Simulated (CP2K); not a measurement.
# revPBE-D3(BJ)/TZV2P-MOLOPT-PBE-GTH (core potential) run of CH6Sn (SMILES [CH3][SnH3])

What is the energy change on altering one bond length of CH6Sn at revPBE-D3(BJ)/TZV2P-MOLOPT-PBE-GTH (core potential)? 

The calculation is run with CP2K 2026.2.

2 further runs of the same task are left out: 1 that didn't finish, 1 set aside as unsound or not needed.

**1. The structure to begin with**

CH6Sn has 8 atoms, charge 0, and is taken as a singlet. As SMILES, `[CH3][SnH3]`. The shape is that of a PBE0-D4/def2-TZVP optimisation.

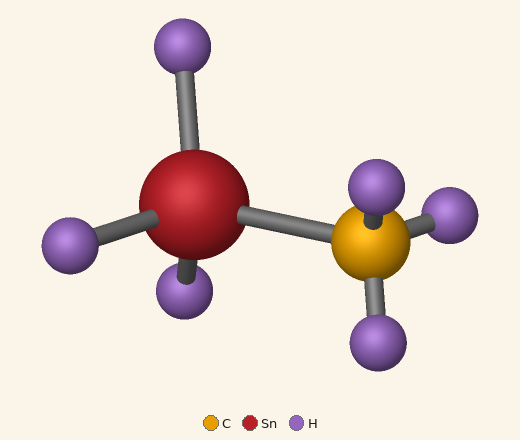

The structure, seen from a chosen angle (carbon amber, tin red, hydrogen purple).

**2. A single-point energy at revPBE-D3(BJ)/TZV2P-MOLOPT-PBE-GTH (core potential)**

File calc.inp:

```
&GLOBAL
    PROJECT_NAME calc
    RUN_TYPE ENERGY
    PRINT_LEVEL MEDIUM
&END GLOBAL

&FORCE_EVAL
    METHOD Quickstep
    &DFT
        BASIS_SET_FILE_NAME BASIS_MOLOPT_UZH
        POTENTIAL_FILE_NAME POTENTIAL_UZH
        &QS
            METHOD GPW
            EPS_DEFAULT 1.0E-10
        &END QS
        &MGRID
            CUTOFF 400
            REL_CUTOFF 50
            NGRIDS 4
        &END MGRID
        &POISSON
            PERIODIC NONE
            POISSON_SOLVER MULTIPOLE
        &END POISSON
        # self-consistent field
        &SCF
            SCF_GUESS ATOMIC
            EPS_SCF 1.0E-06
            MAX_SCF 100
            ADDED_MOS 5
            &DIAGONALIZATION
                ALGORITHM STANDARD
            &END DIAGONALIZATION
            &MIXING
                METHOD PULAY_MIXING
                ALPHA 0.4
                NBUFFER 4
            &END MIXING
        &END SCF
        # functional
        &XC
            &XC_FUNCTIONAL
                &PBE
                    PARAMETRIZATION REVPBE
                &END PBE
            &END XC_FUNCTIONAL
            &VDW_POTENTIAL
                POTENTIAL_TYPE PAIR_POTENTIAL
                &PAIR_POTENTIAL
                    TYPE DFTD3(BJ)
                    PARAMETER_FILE_NAME dftd3.dat
                    REFERENCE_FUNCTIONAL revPBE
                    R_CUTOFF 15
                &END PAIR_POTENTIAL
            &END VDW_POTENTIAL
        &END XC
        # extra output
        &PRINT
            &MOMENTS
                PERIODIC F
                REFERENCE COM
                MAX_MOMENT 1
            &END MOMENTS
            &MO ON
                ENERGIES T
                OCCUPATION_NUMBERS T
                NDIGITS 6
                &EACH
                    QS_SCF 0
                &END EACH
                ADD_LAST NUMERIC
            &END MO
            &HIRSHFELD OFF
            &END HIRSHFELD
        &END PRINT
    &END DFT
    # structure
    &SUBSYS
        &CELL
            ABC 10.8 10 9.9
            PERIODIC NONE
        &END CELL
        &COORD
            C      1.094500     0.367400    -0.110600
            Sn    -0.919400    -0.329100     0.082100
            H      1.300500     0.627700    -1.148800
            H      1.789300    -0.411200     0.204000
            H      1.244600     1.249200     0.512300
            H     -2.012000     0.886800    -0.417500
            H     -1.156700    -1.716400    -0.887800
            H     -1.248700    -0.731500     1.710400
        &END COORD
        &TOPOLOGY
            &CENTER_COORDINATES
            &END CENTER_COORDINATES
        &END TOPOLOGY
        &KIND C
            BASIS_SET TZV2P-MOLOPT-PBE-GTH-q4
            POTENTIAL GTH-PBE-q4
        &END KIND
        &KIND Sn
            BASIS_SET TZV2P-MOLOPT-PBE-GTH-q14
            POTENTIAL GTH-PBE-q14
        &END KIND
        &KIND H
            BASIS_SET TZV2P-MOLOPT-PBE-GTH-q1
            POTENTIAL GTH-PBE-q1
        &END KIND
    &END SUBSYS
&END FORCE_EVAL
```

Launch:

```bash
OMP_NUM_THREADS=1 cp2k.psmp -i calc.inp -o calc.out
```

The program printed (excerpt; [...] marks lines left out):

```text
CP2K| version string:                                       CP2K version 2026.2
[...]
 GLOBAL| Method name                                                        CP2K
[...]
 GLOBAL| Run type                                                         ENERGY
[...]
 DFT| Spin restricted Kohn-Sham (RKS) calculation                            RKS
 DFT| Multiplicity                                                             1
[...]
 DFT| Charge                                                                   0
[...]
 FUNCTIONAL| PBE:
[...]
 QS| Method:                                                                 GPW
[...]
 QS| Density cutoff [a.u.]:                                                200.0
[...]
 QS| Relative density cutoff [a.u.]:                                        25.0
[...]
                             - Atoms:                                          8
[...]
                             - Spherical basis functions:                    154
[...]
 Number of electrons:                                                         24
[...]
     1 NoMix/Diag. 0.40E+00    1.3     1.21794104       -76.3168828669 -7.63E+01
[...]
    21 Pulay/Diag. 0.40E+00    1.5     0.00000046       -76.7987853235  9.95E-07
  *** SCF run converged in    21 steps ***
[...]
  Overlap energy of the core charge distribution:               0.00000103248572
  Self energy of the core charge distribution:               -129.12548937762369
  Core Hamiltonian energy:                                     38.93068528302787
  Hartree energy:                                              25.53344061523652
  Exchange-correlation energy:                                -12.12675967808042
  Dispersion energy:                                           -0.01066319851716
  Total energy:                                               -76.79878532347115
[...]
                     Mulliken Population Analysis
 #  Atom  Element  Kind  Atomic population                           Net charge
       1     C        1          4.091207                             -0.091207
       2     Sn       2         13.586730                              0.413270
       3     H        3          0.996771                              0.003229
       4     H        3          0.996583                              0.003417
       5     H        3          0.996676                              0.003324
       6     H        3          1.110949                             -0.110949
       7     H        3          1.110740                             -0.110740
       8     H        3          1.110343                             -0.110343
 # Total charge                             24.000000                 -0.000000
[...]
  Dipole moment [Debye]
    X=  0.8184579E+00 Y=  0.2819335E+00 Z= -0.7364434E-01  Total=      0.8687827
 ENERGY| Total FORCE_EVAL ( QS ) energy [hartree]            -76.798785323471151
[...]
```

Run time: 32 s. Hardware: 1 thread of Arm Neoverse V1, shared host; peak memory 1.2 GiB.

**3. The distorted shape**

File molecule.inp:

```
&global
    project molecule
    run_type ENERGY
    print_level MEDIUM
&end global

&force_eval
    method QS
    &dft
        basis_set_file_name BASIS_MOLOPT_UZH
        potential_file_name POTENTIAL_UZH
        &qs
            method GPW
            eps_default 1.0E-10
        &end qs
        &mgrid
            cutoff 400
            rel_cutoff 50
            ngrids 4
        &end mgrid
        &poisson
            periodic NONE
            poisson_solver MULTIPOLE
        &end poisson
        &scf
            scf_guess ATOMIC
            eps_scf 1.0E-06
            max_scf 40
            &ot
                minimizer DIIS
                preconditioner FULL_ALL
            &end ot
            &outer_scf
                eps_scf 1.0E-06
                max_scf 8
            &end outer_scf
        &end scf
        &xc
            &xc_functional
                &pbe
                    parametrization REVPBE
                &end pbe
            &end xc_functional
            &vdw_potential
                potential_type PAIR_POTENTIAL
                &pair_potential
                    type DFTD3(BJ)
                    parameter_file_name dftd3.dat
                    reference_functional revPBE
                    r_cutoff 15
                &end pair_potential
            &end vdw_potential
        &end xc
        &print
            &moments
                periodic F
                reference COM
                max_moment 1
            &end moments
            &mo_cubes
                nlumo 3
                nhomo -1
                write_cube F
            &end mo_cubes
            &hirshfeld OFF
            &end hirshfeld
        &end print
    &end dft
    &subsys
        &cell
            abc 10.8 10 10
            periodic NONE
        &end cell
        &coord
            SCALED T
            C    0.61165278   0.56010000   0.46864770
            Sn   0.42518056   0.49045000   0.48791770
            H    0.63358843   0.59003510   0.34925230
            H    0.67598611   0.48224000   0.50010770
            H    0.62555093   0.64828000   0.53093770
            H    0.32401389   0.61204000   0.43795770
            H    0.40320833   0.35172000   0.39092770
            H    0.39468981   0.45021000   0.65074770
        &end coord
        &kind C
            basis_set TZV2P-MOLOPT-PBE-GTH-q4
            potential GTH-PBE-q4
        &end kind
        &kind Sn
            basis_set TZV2P-MOLOPT-PBE-GTH-q14
            potential GTH-PBE-q14
        &end kind
        &kind H
            basis_set TZV2P-MOLOPT-PBE-GTH-q1
            potential GTH-PBE-q1
        &end kind
    &end subsys
&end force_eval
```

Launch:

```bash
OMP_NUM_THREADS=1 cp2k.psmp -i molecule.inp > molecule.out 2>&1
```

The program printed (excerpt; [...] marks lines left out):

```text
CP2K| version string:                                       CP2K version 2026.2
[...]
 GLOBAL| Method name                                                        CP2K
[...]
 GLOBAL| Run type                                                         ENERGY
[...]
 DFT| Spin restricted Kohn-Sham (RKS) calculation                            RKS
 DFT| Multiplicity                                                             1
[...]
 DFT| Charge                                                                   0
[...]
 FUNCTIONAL| PBE:
[...]
 QS| Method:                                                                 GPW
[...]
 QS| Density cutoff [a.u.]:                                                200.0
[...]
 QS| Relative density cutoff [a.u.]:                                        25.0
[...]
                             - Atoms:                                          8
[...]
                             - Spherical basis functions:                    154
[...]
 Number of electrons:                                                         24
[...]
     1 OT DIIS     0.15E+00    1.5     0.17366732       -74.1584491290 -7.42E+01
[...]
    15 OT DIIS     0.15E+00    1.7     0.00000057       -76.7876176927 -1.95E-10
  *** SCF run converged in    15 steps ***
[...]
  Overlap energy of the core charge distribution:               0.00000071367025
  Self energy of the core charge distribution:               -129.12548937762369
  Core Hamiltonian energy:                                     38.79228823695413
  Hartree energy:                                              25.63392773040418
  Exchange-correlation energy:                                -12.07770640017896
  Dispersion energy:                                           -0.01063859594523
  Total energy:                                               -76.78761769271931
[...]
  Dipole moment [Debye]
    X=  0.7693163E+00 Y=  0.2492746E+00 Z=  0.1451924E-01  Total=      0.8088239
[...]
 WARNING : did not converge in ot_eigensolver
 number of iterations          299  exceeded maximum
 current gradient / target gradient   4.0212136476742809E-004  /    1.0000000000000001E-005
[...]
 HOMO - LUMO gap [eV] :    6.959558
 ENERGY| Total FORCE_EVAL ( QS ) energy [hartree]            -76.787617692719309
[...]
```

Run time: 93 s. Hardware: 1 thread of Arm Neoverse V1, shared host; peak memory 0.87 GiB.

**4. What came out**

Level: revPBE-D3(BJ)/TZV2P-MOLOPT-PBE-GTH (core potential).

| quantity | value |
| --- | --- |
| first shape: total energy | -76.79879 Eh |
| first shape: dipole moment | 0.87 D |
| first shape: HOMO energy | -7.17 eV |
| first shape: LUMO energy | -0.13 eV |
| first shape: HOMO–LUMO gap | 7.04 eV |
| first shape: dispersion energy | -28.00 kJ/mol |
| distorted shape: total energy | -76.78762 Eh |
| distorted shape: dipole moment | 0.81 D |
| distorted shape: HOMO energy | -7.18 eV |
| distorted shape: LUMO energy | -0.22 eV |
| distorted shape: HOMO–LUMO gap | 6.96 eV |
| distorted shape: dispersion energy | -27.93 kJ/mol |
| energy change with the C1–H3 bond stretched from 1.090 to 1.253 Å | 0.304 eV |

With the C1–H3 bond stretched from 1.090 to 1.253 Å the energy rises by 0.30 eV (7.0 kcal/mol). The first shape isn't relaxed at this level, so the change isn't measured from a minimum.
